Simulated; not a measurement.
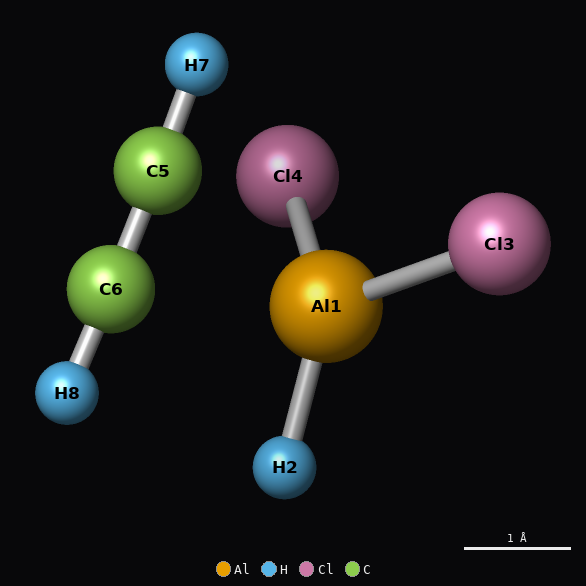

Numbered structure. Computed geometry: PBE0-D4/def2-TZVP optimisation.

List the bonds and their lengths.

```csv
bond,length (Å)
Al1–H2,1.572
Al1–Cl3,2.111
Al1–Cl4,2.111
C5–C6,1.203
C5–H7,1.068
C6–H8,1.067
```

The PBE0-D4/def2-TZVP run behind this (8 atoms in its input) took 29 s on 4 threads of Arm Neoverse V2. The host was shared with other jobs. The program was a development build.
